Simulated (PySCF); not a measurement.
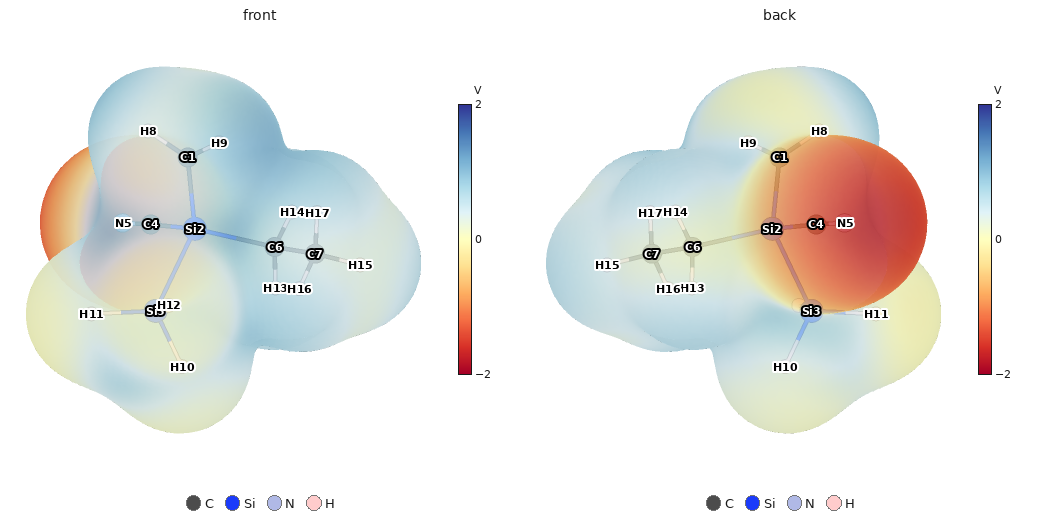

*C4H10NSi2 (doublet). The molecular electrostatic potential painted on the density surface at 0.001 e/bohr³, seen from the front and from behind; the colour scale runs from red (negative) to blue (positive).*

Geometry: GFN2-xTB.

Computed with PySCF, UKS B3LYP, pcH-1 on C H N Si, non-relativistic, mean-field spin-orbit, GIAO.

```yaml
atoms:
  - { symbol: C, position_ang: [-0.3968, 0.3413, 2.1178] }
  - { symbol: Si, position_ang: [-0.3967, 0.5734, 0.3104] }
  - { symbol: Si, position_ang: [-1.9176, -0.7717, -0.8894] }
  - { symbol: C, position_ang: [-0.9344, 2.3392, -0.0263] }
  - { symbol: N, position_ang: [-1.3009, 3.4027, -0.2444] }
  - { symbol: C, position_ang: [1.3382, 0.3881, -0.4825] }
  - { symbol: C, position_ang: [1.8828, -1.0234, -0.3191] }
  - { symbol: H, position_ang: [-1.0972, 0.8406, 2.7646] }
  - { symbol: H, position_ang: [0.1652, -0.4437, 2.5950] }
  - { symbol: H, position_ang: [-1.5192, -0.9012, -2.2944] }
  - { symbol: H, position_ang: [-3.2623, -0.2022, -0.8273] }
  - { symbol: H, position_ang: [-1.9572, -2.1179, -0.3135] }
  - { symbol: H, position_ang: [1.2929, 0.6366, -1.5451] }
  - { symbol: H, position_ang: [2.0311, 1.0958, -0.0251] }
  - { symbol: H, position_ang: [2.8595, -1.1206, -0.7911] }
  - { symbol: H, position_ang: [1.2135, -1.7531, -0.7736] }
  - { symbol: H, position_ang: [1.9922, -1.2720, 0.7341] }
```

### Where is the surface potential most negative and most positive?

The most negative region (about −1.7 V) lies over N5, the most positive (about +1.1 V) over Si2 and H9. N5 is a likely acceptor of a hydrogen bond.

The PySCF run behind this (17 atoms in its input) needed 3.6 min on one thread of Intel Xeon at 2.5 GHz, with a peak memory of 1.1 GiB. The host was shared, so the time is rough.
